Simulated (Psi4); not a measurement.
**Single-point calculation, with input and output: AlO**

System: AlO (oxoaluminum), multiplicity 2, SMILES [O]=[Al].
Method: CASSCF/def2-SVP, ROHF (Psi4 1.11).

The geometry comes from this level: PBE0-D4/def2-TZVP.

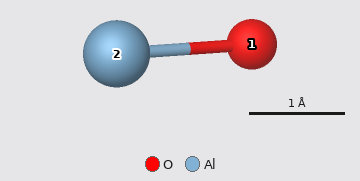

Fig. 1: The structure as given in the input (ball-and-stick view, seen at a tilt; atoms are numbered from 1 in the order of the input). Sticks mark near contacts. Bond lengths as drawn: Al–O 1.62 Å.

### Summary

| quantity | value |
| --- | --- |
| outcome | converged |
| total energy | −316.733404 hartree |
| SCF energy | −316.573312 hartree |
| CASSCF energy | −316.733404 hartree |
| correlation energy | −0.160092 hartree |
| basis functions | 32 |
| hardware | 1 thread of Intel Xeon @ 2.70GHz, 189 GiB of memory available, shared host |
| wall time | 15 s |
| peak memory | 0.19 GiB |

Also noted for this run: active space taken by orbital order; may be a local solution.

### Input (calc.py)
```python
import psi4

psi4.set_memory(1600000000)
psi4.set_num_threads(1)
psi4.core.set_output_file('alo.out', False)

molecule = psi4.geometry("""
0 2
O      0.000000     0.000000    -0.024920
Al     0.000000     0.000000     1.594970
symmetry c1
""")

psi4.set_options({
    'basis': 'def2-SVP',
    'reference': 'rohf',
    'puream': True,
    'scf_type': 'df',
    'restricted_docc': [6],
    'active': [9],
    'mcscf_type': 'df',
    'mcscf_maxiter': 80,
    'mcscf_r_convergence': 0.0001,
    'mcscf_e_convergence': 1e-06,
    'nat_orbs': True,
    'maxiter': 100,
})

e_tot, wfn = psi4.energy("casscf", molecule=molecule, return_wfn=True)
print('E =', round(e_tot, 9))
for k, v in sorted(psi4.core.scalar_variables().items()):
    print(f'{k:45s} {v:18.10f}')
```

Launch command:
```bash
python calc.py
```

### Output
```
=> Loading Basis Set <=

    Name: DEF2-SVP
    Role: ORBITAL
    Keyword: BASIS

         ---------------------------------------------------------
                                   SCF
                             ROHF Reference
                        1 Threads,   1525 MiB Core
         ---------------------------------------------------------

  ==> Geometry <==

    Molecular point group: c1
    Full point group: C_inf_v

    Geometry (in Angstrom), charge = 0, multiplicity = 2:

       Center              X                  Y                   Z               Mass
    ------------   -----------------  -----------------  -----------------  -----------------
         O            0.000000000000     0.000000000000    -1.017001665941    15.994914619570
         AL           0.000000000000     0.000000000000     0.602888334059    26.981538530000

  Running in c1 symmetry.

  Rotational constants: A = ************  B =      0.63975  C =      0.63975 [cm^-1]
  Rotational constants: A = ************  B =  19179.09385  C =  19179.09385 [MHz]
  Nuclear repulsion =   33.974177203192809

  Charge       = 0
  Multiplicity = 2
  Electrons    = 21
  Nalpha       = 11
  Nbeta        = 10

  ==> Algorithm <==

  SCF Algorithm Type is DF.
  DIIS enabled.
  MOM disabled.
  Fractional occupation disabled.
  Guess Type is SAD.
  Energy threshold   = 1.00e-08
  Density threshold  = 1.00e-08
  Integral threshold = 1.00e-12

  ==> Primary Basis <==

  Basis Set: DEF2-SVP
    Blend: DEF2-SVP
    Number of shells: 14
    Number of basis functions: 32
    Number of Cartesian functions: 34
    Spherical Harmonics?: true
    Max angular momentum: 2

   => Loading Basis Set <=

    Name: (DEF2-SVP AUX)
    Role: JKFIT
    Keyword: DF_BASIS_SCF

  ==> Integral Setup <==

  DFHelper Memory: AOs need 0.002 GiB; user supplied 1.118 GiB.
  SCF_SUBTYPE=INCORE selected. In-core MEM_DF algorithm will be used.
  Using in-core AOs.

  ==> MemDFJK: Density-Fitted J/K Matrices <==

    J tasked:                   Yes
    K tasked:                   Yes
    wK tasked:                   No
    Memory [MiB]:              1144
    Algorithm:                 Core
    Schwarz Cutoff:           1E-12
    Mask sparsity (%):       0.1953
    Fitting Condition:        1E-10

   => Auxiliary Basis Set <=

  Basis Set: (DEF2-SVP AUX)
    Blend: DEF2-UNIVERSAL-JKFIT
    Number of shells: 63
    Number of basis functions: 205
    Number of Cartesian functions: 248
    Spherical Harmonics?: true
    Max angular momentum: 4

  Minimum eigenvalue in the overlap matrix is 2.4472922418E-02.
  Reciprocal condition number of the overlap matrix is 7.9021967177E-03.
    Using symmetric orthogonalization.

  ==> Pre-Iterations <==

  SCF Guess: Superposition of Atomic Densities via on-the-fly atomic UHF (no occupation information).

   -------------------------
    Irrep   Nso     Nmo
   -------------------------
     A         32      32
   -------------------------
    Total      32      32
   -------------------------

  ==> Iterations <==

                           Total Energy        Delta E     RMS |[F,P]|

   @DF-ROHF iter SAD:  -315.58588368346778   -3.15586e+02   0.00000e+00
   @DF-ROHF iter   1:  -316.31645012662358   -7.30566e-01   1.61159e-02 DIIS
   @DF-ROHF iter   2:  -315.54954590225833    7.66904e-01   3.38070e-02 DIIS
   @DF-ROHF iter   3:  -316.56769181025305   -1.01815e+00   1.88194e-03 DIIS
   @DF-ROHF iter   4:  -316.57276995912991   -5.07815e-03   4.13561e-04 DIIS
   @DF-ROHF iter   5:  -316.57322689621873   -4.56937e-04   1.79506e-04 DIIS
   @DF-ROHF iter   6:  -316.57329959362295   -7.26974e-05   9.18667e-05 DIIS
   @DF-ROHF iter   7:  -316.57331017953624   -1.05859e-05   3.01012e-05 DIIS
   @DF-ROHF iter   8:  -316.57331149356190   -1.31403e-06   1.06793e-05 DIIS
   @DF-ROHF iter   9:  -316.57331202364361   -5.30082e-07   5.28770e-06 DIIS
   @DF-ROHF iter  10:  -316.57331238092672   -3.57283e-07   7.53931e-07 DIIS
   @DF-ROHF iter  11:  -316.57331238631758   -5.39086e-09   9.43641e-08 DIIS
   @DF-ROHF iter  12:  -316.57331238636124   -4.36557e-11   1.94043e-08 DIIS
   @DF-ROHF iter  13:  -316.57331238636169   -4.54747e-13   8.83034e-10 DIIS
  Energy and wave function converged.

  ==> Post-Iterations <==

    Orbital Energies [Eh]
    ---------------------

    Doubly Occupied:

       1A    -58.481126     2A    -20.465977     3A     -4.920023
       4A     -3.234978     5A     -3.234978     6A     -3.233109
       7A     -1.131619     8A     -0.458594     9A     -0.394916
      10A     -0.394916

    Singly Occupied:

      11A     -0.211160

    Virtual:

      12A      0.068355    13A      0.068355    14A      0.163833
      15A      0.216838    16A      0.458457    17A      0.458457
      18A      0.544513    19A      0.592129    20A      0.592129
      21A      0.698824    22A      0.698824    23A      1.066653
      24A      1.395974    25A      1.395974    26A      1.419571
      27A      1.584325    28A      3.100572    29A      3.100572
      30A      3.207643    31A      3.207643    32A      3.599444

    Final Occupation by Irrep:
              A
    DOCC [    10 ]
    SOCC [     1 ]
    NA   [    11 ]
    NB   [    10 ]

  @DF-ROHF Final Energy:  -316.57331238636169

   => Energetics <=

    Nuclear Repulsion Energy =             33.9741772031928093
    One-Electron Energy =                -508.8013963316358286
    Two-Electron Energy =                 158.2539067420812842
    Total Energy =                       -316.5733123863617493

Computation Completed

Properties will be evaluated at   0.000000,   0.000000,   0.000000 [a0]

Properties computed using the SCF density matrix

 Multipole Moments:

 ------------------------------------------------------------------------------------
     Multipole            Electronic (a.u.)      Nuclear  (a.u.)        Total (a.u.)
 ------------------------------------------------------------------------------------

 L = 1.  Multiply by 2.5417464519 to convert [e a0] to [Debye]
 Dipole X            :          0.0000000            0.0000000            0.0000000
 Dipole Y            :          0.0000000            0.0000000            0.0000000
 Dipole Z            :          2.8395850           -0.5640171            2.2755679
 Magnitude           :                                                    2.2755679

 ------------------------------------------------------------------------------------

	total time  =          1 seconds =       0.02 minutes
  Constructing Basis Sets for MCSCF...

   => Loading Basis Set <=

    Name: (DEF2-SVP AUX)
    Role: JKFIT
    Keyword: DF_BASIS_SCF

         ---------------------------------------------------------
                Multi-Configurational Self-Consistent Field
                            (a 'D E T C I' module)

         ---------------------------------------------------------

Warning: iopen=0,opentype!=closed. Making iopen=1

   ==> Parameters <==

    EX LEVEL       =        9      H0 BLOCKSIZE  =     1000
    VAL EX LEVEL   =        0      H0 GUESS SIZE =     1000
    H0COUPLINGSIZE =        0      H0 COUPLING   =       NO
    MAXITER        =       12      NUM PRINT     =       20
    NUM ROOTS      =        1      ICORE         =        1
    PRINT LVL      =        1      FCI           =      YES
    R CONV         = 1.00e-07      MIXED         =      YES
    E CONV         = 1.00e-06      MIXED4        =      YES
    R4S            =       NO      REPL OTF      =       NO
    DIAG METHOD    =      SEM      FOLLOW ROOT   =        0
    PRECONDITIONER = DAVIDSON      UPDATE        = DAVIDSON
    S              =   0.5000      Ms0           =       NO
    GUESS VECTOR   =  H0BLOCK      OPENTYPE      = HIGHSPIN
    COLLAPSE SIZE  =        1      HD AVG        = EVANGELISTI
    MAX NUM VECS   =       13      REF SYM       =     AUTO
    IOPEN        =      YES

    EX ALLOW       =  1  1  1  1  1  1  1  1  1
    STATE AVERAGE  =  0(1.00)

   ==> CI Orbital and Space information <==

   ------------------------------------
               Space    Total     A
   ------------------------------------
                 Nso       32    32
                 Nmo       32    32
               Ndocc       10    10
               Nsocc        1     1
   ------------------------------------
               MCSCF Spaces
   ------------------------------------
         Frozen DOCC        0     0
     Restricted DOCC        6     6
              Active        9     9
     Restricted UOCC       17    17
         Frozen UOCC        0     0
   ------------------------------------

   ==> Setting up CI strings <==

    There are 126 alpha and 126 beta strings
    The CI space requires 15876 (1.59E+04) determinants and 1 blocks

   ==> Setting up DF-MCSCF integrals <==

  DFHelper Memory: AOs need 0.002 GiB; user supplied 1.192 GiB.
  SCF_SUBTYPE=INCORE selected. In-core MEM_DF algorithm will be used.
  Using in-core AOs.

  ==> MemDFJK: Density-Fitted J/K Matrices <==

    J tasked:                   Yes
    K tasked:                   Yes
    wK tasked:                   No
    Memory [MiB]:              1220
    Algorithm:                 Core
    Schwarz Cutoff:           1E-12
    Mask sparsity (%):       0.1953
    Fitting Condition:        1E-10

   => Auxiliary Basis Set <=

  Basis Set: (DEF2-SVP AUX)
    Blend: DEF2-UNIVERSAL-JKFIT
    Number of shells: 63
    Number of basis functions: 205
    Number of Cartesian functions: 248
    Spherical Harmonics?: true
    Max angular momentum: 4

  DFHelper Memory: AOs need 0.002 GiB; user supplied 1.192 GiB.
  SCF_SUBTYPE=INCORE selected. In-core MEM_DF algorithm will be used.
  Using in-core AOs.

   ==> Starting DF-MCSCF iterations <==

           Iter         Total Energy       Delta E   Orb RMS    CI RMS  NCI NORB
   @DF-MCSCF  1:   -316.621421323194   -4.8109e-02  1.62e-02  0.00e+00   12    1  Initial CI
      Warning! Maxstep = 0.71, scaling to 0.50
   @DF-MCSCF  2:   -316.678892505430   -5.7471e-02  8.09e-03  0.00e+00   12    1  TS
   @DF-MCSCF  3:   -316.701302034646   -2.2410e-02  4.67e-03  0.00e+00   12    1  TS
   @DF-MCSCF  4:   -316.714140664997   -1.2839e-02  3.30e-03  0.00e+00   12    1  TS, DIIS
   @DF-MCSCF  5:   -316.723967308758   -9.8266e-03  2.26e-03  0.00e+00   12    1  TS, DIIS
   @DF-MCSCF  6:   -316.730329716500   -6.3624e-03  1.30e-03  0.00e+00   12    1  TS, DIIS
   @DF-MCSCF  7:   -316.733044480362   -2.7148e-03  8.57e-04  0.00e+00   12    1  TS, DIIS
   @DF-MCSCF  8:   -316.733226191794   -1.8171e-04  4.35e-04  0.00e+00   12    1  TS, DIIS
   @DF-MCSCF  9:   -316.733392088894   -1.6590e-04  2.59e-04  0.00e+00   12    1  TS, DIIS
   @DF-MCSCF 10:   -316.733402167008   -1.0078e-05  1.16e-04  0.00e+00   12    1  TS, DIIS
   @DF-MCSCF 11:   -316.733404057788   -1.8908e-06  4.70e-05  0.00e+00   12    1  TS, DIIS
   @DF-MCSCF 12:   -316.733404306879   -2.4909e-07  2.42e-05  0.00e+00   12    1  TS, DIIS

          @DF-MCSCF has converged!

   @DF-MCSCF Final Energy: -316.733404306878811

   Computing CI Natural Orbitals

   ==> Starting CI iterations <==

    H0 Block Eigenvalue = -316.69059397

    Simultaneous Expansion Method (Block Davidson Method)
    Using 1 initial trial vectors

     Iter   Root       Total Energy       Delta E      C RMS

   @CI  0:     0   -316.690593969799   -2.3572E+01   3.6354E-01
   @CI  1:     0   -316.729989572542   -3.9396E-02   1.1407E-01
   @CI  2:     0   -316.732814272613   -2.8247E-03   4.4589E-02
   @CI  3:     0   -316.733308322839   -4.9405E-04   1.8199E-02
   @CI  4:     0   -316.733392766498   -8.4444E-05   5.9988E-03
   @CI  5:     0   -316.733401820175   -9.0537E-06   2.5098E-03
   @CI  6:     0   -316.733403488735   -1.6686E-06   1.0237E-03
   @CI  7:     0   -316.733403899375   -4.1064E-07   6.5123E-04 c

   ==> Energetics <==

    SCF energy =         -316.573312386361749
    Total MCSCF energy = -316.733404306878811

   ==> MCSCF root 0 information <==

    MCSCF Root 0 energy =  -316.733403899374593

   Active Space Natural occupation numbers:

         A   1.985856         A   1.962531         A   1.955602
         A   1.955602         A   1.009531         A   0.044582
         A   0.044582         A   0.028420         A   0.013294

   The 20 most important determinants:

    *   1    0.964469  (    0,    0)  7AX 8AX 9AX 10AX 11AA
    *   2    0.084938  (    8,   16)  7AX 8AX 10AX 11AA 13AX
    *   3    0.084938  (    2,    5)  7AX 8AX 9AX 11AA 12AX
    *   4   -0.057455  (    8,    5)  7AX 8AX 9AB 10AA 11AA 12AB 13AA
    *   5   -0.057455  (    2,   16)  7AX 8AX 9AA 10AB 11AA 12AA 13AB
    *   6    0.054945  (    8,    3)  7AX 8AA 9AB 10AX 11AX 13AA
    *   7   -0.054945  (    2,    3)  7AX 8AA 9AX 10AB 11AX 12AA
    *   8    0.047157  (   24,   37)  7AX 9AX 10AX 11AA 14AX
    *   9   -0.041511  (   21,    3)  7AX 8AA 9AX 10AX 11AB 14AA
    *  10    0.041397  (    2,   37)  7AX 8AA 9AX 10AB 11AA 12AA 14AB
    *  11   -0.041397  (    8,   37)  7AX 8AA 9AB 10AX 11AA 13AA 14AB
    *  12    0.039851  (   24,    5)  7AX 8AB 9AX 10AA 11AA 12AB 14AA
    *  13   -0.039851  (   24,   16)  7AX 8AB 9AA 10AX 11AA 13AB 14AA
    *  14    0.039214  (    0,   25)  7AX 8AX 9AA 10AA 11AA 12AB 13AB
    *  15    0.037265  (   15,    0)  7AX 8AX 9AB 10AB 11AA 12AA 13AA
    *  16    0.036405  (    0,   22)  7AX 8AA 9AA 10AX 11AX 13AB
    *  17   -0.036405  (    0,   10)  7AX 8AA 9AX 10AA 11AX 12AB
    *  18   -0.032656  (   24,    3)  7AX 9AX 10AX 11AX 14AA
    *  19   -0.030884  (    8,   73)  7AA 8AX 9AB 10AX 11AA 13AA 15AB
    *  20    0.030884  (    2,   73)  7AA 8AX 9AX 10AB 11AA 12AA 15AB

Properties will be evaluated at   0.000000,   0.000000,   0.000000 [a0]

Properties computed using the CASSCF density matrix

 Multipole Moments:

 ------------------------------------------------------------------------------------
     Multipole            Electronic (a.u.)      Nuclear  (a.u.)        Total (a.u.)
 ------------------------------------------------------------------------------------

 L = 1.  Multiply by 2.5417464519 to convert [e a0] to [Debye]
 Dipole X            :          0.0000000            0.0000000            0.0000000
 Dipole Y            :          0.0000000            0.0000000            0.0000000
 Dipole Z            :          2.3688029           -0.5640171            1.8047858
 Magnitude           :                                                    1.8047858

 ------------------------------------------------------------------------------------
```

### Standard output
```
E = -316.733403899
CI CORRELATION ENERGY                              -0.1600915130
CI ROOT 0 CORRELATION ENERGY                       -0.1600915130
CI ROOT 0 TOTAL ENERGY                           -316.7334038994
CI TOTAL ENERGY                                  -316.7334038994
CURRENT CORRELATION ENERGY                         -0.1600915130
CURRENT ENERGY                                   -316.7334038994
CURRENT REFERENCE ENERGY                         -316.5733123864
DD SOLVATION ENERGY                                 0.0000000000
DETCI AVG DVEC NORM                                 0.0006512338
FCI CORRELATION ENERGY                             -0.1600915130
FCI TOTAL ENERGY                                 -316.7334038994
HF KINETIC ENERGY                                 316.4057410326
HF POTENTIAL ENERGY                              -632.9790534190
HF TOTAL ENERGY                                  -316.5733123864
HF VIRIAL RATIO                                     2.0005296091
MCSCF TOTAL ENERGY                               -316.7334038994
NUCLEAR REPULSION ENERGY                           33.9741772032
ONE-ELECTRON ENERGY                              -508.8013963316
PCM POLARIZATION ENERGY                             0.0000000000
PE ENERGY                                           0.0000000000
SCF ITERATION ENERGY                             -316.5733123864
SCF ITERATIONS                                     13.0000000000
SCF TOTAL ENERGY                                 -316.5733123864
TWO-ELECTRON ENERGY                               158.2539067421
```
